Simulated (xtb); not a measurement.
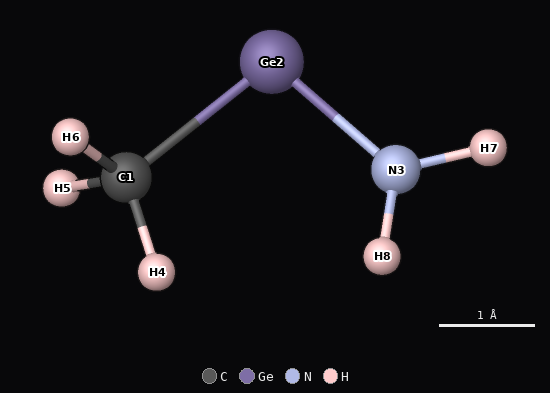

Fig. 1: The structure (ball-and-stick view, seen at a tilt; atoms are numbered from 1 in the order of the input). Sticks mark near contacts. Bond lengths as drawn: C–Ge 2.01 Å, C–H 1.09 Å, Ge–N 1.82 Å and H–N 1.00 Å.

# Calculation of the molecule and its ions of CH5GeN (part 1 of 2)

The run: calculation of the molecule and its ions of CH5GeN, SMILES [CH3][Ge][NH2]. Method and program: GFN1-xTB (xtb 6.7.1).

The geometry was optimised with GFN1-xTB.

## What the program printed
```
* xtb version 6.7.1
   ID    Z sym.   atoms
    1    6 c      1
    2   32 ge     2
    3    7 n      3
    4    1 h      4-8

           -------------------------------------------------
          |                Calculation Setup                |
           -------------------------------------------------

          program call               : xtb coord --gfn1 --acc 1000 --input xcontrol --vipea
          coordinate file            : coord
          omp threads                :                     1

########################################################################
[WARNING] Please study the warnings concerning your input carefully
-1- prog_main_parseArguments: The use of '--gfn1' is discouraged, please use '--gfn 1' next time
########################################################################

           -------------------------------------------------
          |                 G F N 1 - x T B                 |
           -------------------------------------------------

      * Hamiltonian:
        H0-scaling (s, p, d)           1.850000    2.250000    2.000000
        zeta-weighting                 0.000000
      * Dispersion:
        s8                             2.400000
        a1                             0.630000
        a2                             5.000000
        s9                             0.000000
      * Repulsion:
        kExp                           1.500000
        rExp                           1.000000
      * Coulomb:
        alpha                          2.000000
        third order                    atomic
        anisotropic                    false
      * Halogen bond correction:
        rad-scale                      1.300000
        damping                        0.440000

          ...................................................
          :                      SETUP                      :
          :.................................................:
          :  # basis functions                  28          :
          :  # atomic orbitals                  27          :
          :  # shells                           17          :
          :  # electrons                        18          :
          :  # halogen bonds                     0          :
          :  max. iterations                   250          :
          :  Hamiltonian                  GFN1-xTB          :
          :  restarted?                      false          :
          :  GBSA solvation                  false          :
          :  PC potential                    false          :
          :  electronic temp.          300.0000000     K    :
          :  accuracy                 1000.0000000          :
          :  -> integral cutoff          0.2000000E+02      :
          :  -> integral neglect         0.1000000E-04      :
          :  -> SCF convergence          0.1000000E-02 Eh   :
          :  -> wf. convergence          0.2000000E-01 e    :
          :  Broyden damping             0.4000000          :
          :  net charge                          0          :
          :  unpaired electrons                  0          :
          ...................................................

 iter      E             dE          RMSdq      gap      omega  full diag
   1     -9.7090173 -0.970902E+01  0.625E+00    2.84       0.0  T
   2     -9.7402229 -0.312056E-01  0.434E+00    2.83       1.0  T
   3     -9.7459537 -0.573080E-02  0.198E+00    2.85       1.0  T
   4     -9.7523825 -0.642882E-02  0.283E-01    2.88       1.0  T
   5     -9.7529849 -0.602393E-03  0.641E-02    2.86       1.0  T
   6     -9.7529927 -0.771938E-05  0.118E-02    2.86       3.0  T

   *** convergence criteria satisfied after 6 iterations ***

         #    Occupation            Energy/Eh            Energy/eV
      -------------------------------------------------------------
         1        2.0000           -0.7275174             -19.7968
       ...           ...                  ...                  ...
         3        2.0000           -0.5474424             -14.8967
         4        2.0000           -0.5362566             -14.5923
         5        2.0000           -0.4908804             -13.3575
         6        2.0000           -0.4902914             -13.3415
         7        2.0000           -0.4416681             -12.0184
         8        2.0000           -0.4068587             -11.0712
         9        2.0000           -0.3750460             -10.2055 (HOMO)
        10                         -0.2700064              -7.3472 (LUMO)
        11                         -0.1393490              -3.7919
        12                         -0.1341448              -3.6503
        13                         -0.1254384              -3.4134
        14                         -0.1216287              -3.3097
       ...                                ...                  ...
        27                          0.5595568              15.2263
      -------------------------------------------------------------
                  HL-Gap            0.1050396 Eh            2.8583 eV
             Fermi-level           -0.3225262 Eh           -8.7764 eV

 SCC (total)                   0 d,  0 h,  0 min,  0.008 sec
 SCC setup                      ...        0 min,  0.000 sec (  1.435%)
 Dispersion                     ...        0 min,  0.000 sec (  0.520%)
 classical contributions        ...        0 min,  0.000 sec (  0.239%)
 integral evaluation            ...        0 min,  0.002 sec ( 28.756%)
 iterations                     ...        0 min,  0.002 sec ( 21.338%)
 molecular gradient             ...        0 min,  0.004 sec ( 45.386%)
 printout                       ...        0 min,  0.000 sec (  2.134%)

         :::::::::::::::::::::::::::::::::::::::::::::::::::::
         ::                     SUMMARY                     ::
         :::::::::::::::::::::::::::::::::::::::::::::::::::::
         :: total energy              -9.653042694925 Eh    ::
         :: gradient norm              0.000068049488 Eh/a0 ::
         :: HOMO-LUMO gap              2.858271995302 eV    ::
         ::.................................................::
         :: SCC energy                -9.752992658322 Eh    ::
         :: -> electrostatic           0.023324731342 Eh    ::
         :: repulsion energy           0.101997076352 Eh    ::
         :: dispersion energy         -0.002047112955 Eh    ::
         :: halogen bond corr.         0.000000000000 Eh    ::
         :: add. restraining           0.000000000000 Eh    ::
         :: total charge               0.000000000000 e     ::
         :::::::::::::::::::::::::::::::::::::::::::::::::::::

           -------------------------------------------------
          |        vertical delta SCC IP calculation        |
           -------------------------------------------------

 iter      E             dE          RMSdq      gap      omega  full diag
   1     -9.2270660 -0.922707E+01  0.199E+00    2.86       0.0  T
   2     -9.2402066 -0.131406E-01  0.151E+00    2.93       1.0  T
   3     -9.2434512 -0.324461E-02  0.138E+00    3.20       1.0  T
   4     -9.2582911 -0.148399E-01  0.642E-01    3.16       1.0  T
   5     -9.2598451 -0.155397E-02  0.492E-02    3.10       1.0  T
   6     -9.2598812 -0.360989E-04  0.268E-02    3.09       1.3  T
   7     -9.2598860 -0.482717E-05  0.581E-03    3.10       6.1  T
     SCC iter.                  ...        0 min,  0.002 sec
     gradient                   ...        0 min,  0.004 sec
------------------------------------------------------------------------
empirical IP shift (eV):    4.8455
delta SCC IP (eV):    8.5726
------------------------------------------------------------------------
           -------------------------------------------------
          |        vertical delta SCC EA calculation        |
           -------------------------------------------------

 iter      E             dE          RMSdq      gap      omega  full diag
   1     -9.8735279 -0.987353E+01  0.461E+00    2.67       0.0  T
   2     -9.8897724 -0.162445E-01  0.291E+00    2.95       1.0  T
   3     -9.9403942 -0.506219E-01  0.257E+00    3.74       1.0  T
   4     -9.9536320 -0.132378E-01  0.268E+00    4.00       1.0  T
   5    -10.1252099 -0.171578E+00  0.373E+00    4.32       1.0  T
   6     -9.9518654  0.173344E+00  0.459E+00    3.75       1.0  T
   7     -9.9602573 -0.839185E-02  0.234E+00    4.10       1.0  T
   8     -9.9562619  0.399543E-02  0.274E+00    3.97       1.0  T
   9    -10.0341785 -0.779166E-01  0.254E+00    4.36       1.0  T
  10    -10.2095873 -0.175409E+00  0.378E+00    4.19       1.0  T
  11    -10.1902840  0.193033E-01  0.368E+00    4.21       1.0  T
  12    -10.2379348 -0.476508E-01  0.391E+00    4.15       1.0  T
  13    -10.0529791  0.184956E+00  0.271E+00    4.33       1.0  T
  14    -10.0142400  0.387391E-01  0.232E+00    4.30       1.0  T
  15     -9.9748623  0.393777E-01  0.196E+00    4.18       1.0  T
  16     -9.9609713  0.138910E-01  0.216E+00    4.04       1.0  T
  17     -9.9644960 -0.352476E-02  0.204E+00    4.09       1.0  T
  18     -9.9743915 -0.989543E-02  0.196E+00    4.18       1.0  T
  19    -10.0220820 -0.476905E-01  0.243E+00    4.30       1.0  T
  20    -10.1439397 -0.121858E+00  0.342E+00    4.21       1.0  T
  21    -10.5916303 -0.447691E+00  0.514E+00    3.71       1.0  T
  22    -10.7148791 -0.123249E+00  0.545E+00    3.61       1.0  T
  23    -10.5797419  0.135137E+00  0.510E+00    3.73       1.0  T
  24    -11.7784727 -0.119873E+01  0.763E+00    2.88       1.0  T
  25    -10.0526583  0.172581E+01  0.270E+00    4.26       1.0  T
  26    -10.5781251 -0.525467E+00  0.511E+00    3.68       1.0  T
  27    -11.1654488 -0.587324E+00  0.656E+00    3.17       1.0  T
  28    -10.6178183  0.547631E+00  0.525E+00    3.61       1.0  T
  29    -12.0640563 -0.144624E+01  0.828E+00    2.74       1.0  T
  30    -10.0518224  0.201223E+01  0.274E+00    4.14       1.0  T
  31    -10.8296340 -0.777812E+00  0.586E+00    3.39       1.0  T
  32    -10.7006927  0.128941E+00  0.555E+00    3.47       1.0  T
  33    -12.3815732 -0.168088E+01  0.893E+00    2.64       1.0  T
  34    -10.0333963  0.234818E+01  0.270E+00    4.04       1.0  T
  35    -10.9306954 -0.897299E+00  0.624E+00    3.25       1.0  T
  36    -10.6749893  0.255706E+00  0.561E+00    3.41       1.0  T
  37    -11.6374306 -0.962441E+00  0.788E+00    2.84       1.0  T
  38    -10.2884725  0.134896E+01  0.437E+00    3.69       1.0  T
  39    -11.2861585 -0.997686E+00  0.730E+00    2.96       1.0  T
  40    -10.2608563  0.102530E+01  0.438E+00    3.63       1.0  T
  41    -10.7373474 -0.476491E+00  0.608E+00    3.24       1.0  T
  42    -10.3558850  0.381462E+00  0.490E+00    3.48       1.0  T
  43    -10.4047023 -0.488173E-01  0.514E+00    3.42       1.0  T
  44    -10.2642713  0.140431E+00  0.464E+00    3.50       1.0  T
  45    -10.1505885  0.113683E+00  0.418E+00    3.54       1.0  T
  46    -10.0448597  0.105729E+00  0.367E+00    3.55       1.0  T
  47     -9.9791503  0.657094E-01  0.335E+00    3.48       1.0  T
  48     -9.9523589  0.267915E-01  0.326E+00    3.39       1.0  T
  49     -9.9712139 -0.188551E-01  0.332E+00    3.46       1.0  T
  50    -10.0976042 -0.126390E+00  0.399E+00    3.53       1.0  T
  51    -10.3162544 -0.218650E+00  0.496E+00    3.41       1.0  T
  52    -10.5392157 -0.222961E+00  0.574E+00    3.26       1.0  T
  53    -10.6730923 -0.133877E+00  0.615E+00    3.17       1.0  T
  54    -10.6966436 -0.235513E-01  0.622E+00    3.15       1.0  T
  55    -10.6099721  0.866716E-01  0.595E+00    3.21       1.0  T
  56    -10.4132451  0.196727E+00  0.528E+00    3.36       1.0  T
  57    -10.1985587  0.214686E+00  0.439E+00    3.54       1.0  T
  58    -10.0424738  0.156085E+00  0.353E+00    3.63       1.0  T
  59     -9.9800514  0.624224E-01  0.308E+00    3.61       1.0  T
  60     -9.9587687  0.212827E-01  0.288E+00    3.59       1.0  T
  61     -9.9441614  0.146073E-01  0.284E+00    3.52       1.0  T
  62     -9.9314455  0.127158E-01  0.323E+00    3.34       1.0  T
  63     -9.9128894  0.185561E-01  0.434E+00    3.01       1.0  T
  64     -9.8910377  0.218517E-01  0.636E+00    2.55       1.0  T
  65     -9.8758445  0.151931E-01  0.562E+00    2.55       1.0  T
```

Cost: the xtb run behind this (8 atoms in its input) took 0.18 s of wall time on one thread of Intel Xeon at 2.7 GHz. Command: `xtb coord --gfn1 --acc 1000 --input xcontrol --vipea | tee xtb.out`. The host was shared with other jobs, which can slow a run.
